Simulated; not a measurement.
# What the image correction does: H_i in SiO₂

An H interstitial, placed behind an O atom, on its antibonding side (H_i) in SiO₂ (P4₂/mnm), in a supercell of 96 atoms, by r²SCAN. The same total energies are turned into formation energies twice: with the image charges screened by the host's static dielectric constant, and with no screening of the image charge.

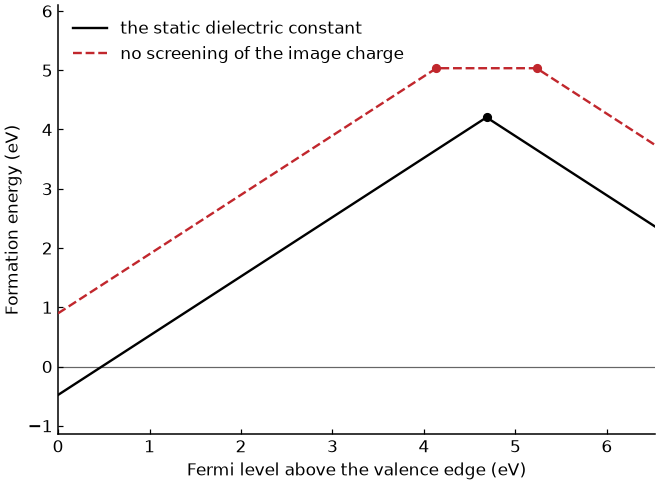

| charge state | static dielectric constant (eV) | no screening of the image charge (eV) | difference (eV) |
| --- | --- | --- | --- |
| +1 | −0.48 | 0.90 | 1.38 |
| 0 | 5.03 | 5.03 | 0.00 |
| −1 | 8.89 | 10.27 | 1.38 |

The image correction then takes the full Coulomb energy of point charges in vacuum; the state +1 shifts up by 1.38 eV, while the neutral one stays. The lowest states through the gap then read +1 → 0 → −1 in place of +1 → −1. Energies are for the Fermi level at the valence edge, with pure elements as references.

Unless a measurement is named, the values are calculated.

Measured cost of this study's runs, whether or not they are used above, all on 8 threads of Arm Neoverse V2, shared host:

| run | level | formula | atoms | charge | k-mesh | cutoff | runs | wall time |
| --- | --- | --- | --- | --- | --- | --- | --- | --- |
| cell relaxation | r2SCAN | SiO2 | 6 | 0 | 7×7×10 | 500 eV | 1 | 9.3 s |
| SCF | r2SCAN | SiO2 | 6 | 0 | 7×7×10 | 500 eV | 1 | 1.5 s |
| SCF | r2SCAN | SiO2 | 96 | 0 | 1×1×1 | 500 eV | 1 | 9 s |
| relaxation of atoms | r2SCAN | SiO2 | 96 | 0 | 1×1×1 | 500 eV | 2 | 27 to 78 s each |
| relaxation of atoms | r2SCAN | Si32HO64 | 97 | -1 to +1 | 1×1×1 | 500 eV | 2 | 2.4 to 5.8 min each |
| relaxation of atoms | r2SCAN, spin-polarised | Si32HO64 | 97 | 0 | 1×1×1 | 500 eV | 1 | 11 min |
| relaxation of atoms | r2SCAN | SiO2 | 48 | 0 | 1×1×2 | 500 eV | 1 | 12 s |
| SCF and bands | r2SCAN | SiO2 | 6 | 0 | 7×7×10 | 500 eV | 2 | 2.4 to 2.5 s each |
| SCF, from a saved state | r2SCAN | Si32HO64 | 97 | -1 to +1 | 2×2×2 | 500 eV | 2 | 82 to 86 s each |
| SCF, from a saved state | r2SCAN, spin-polarised | Si32HO64 | 97 | 0 | 2×2×2 | 500 eV | 2 | 3.3 to 3.7 min each |
| SCF and fields at the nuclei, from a saved state | r2SCAN, spin-polarised | Si32HO64 | 97 | 0 | 2×2×2 | 500 eV | 1 | 3.3 min |
| SCF | r2SCAN | SiO2 | 48 | 0 | 2×2×4 | 500 eV | 1 | 19 s |
| place-levels (post-processing) | r2SCAN | Si32HO64 | 97 | 0 | – | – | 1 | 0.38 s |
| place-levels (post-processing) (altered settings) | r2SCAN | Si32HO64 | 97 | 0 | – | – | 1 | 0.35 s |

Each time is that of one step. Some steps read the files of earlier runs, which need not all be listed here.
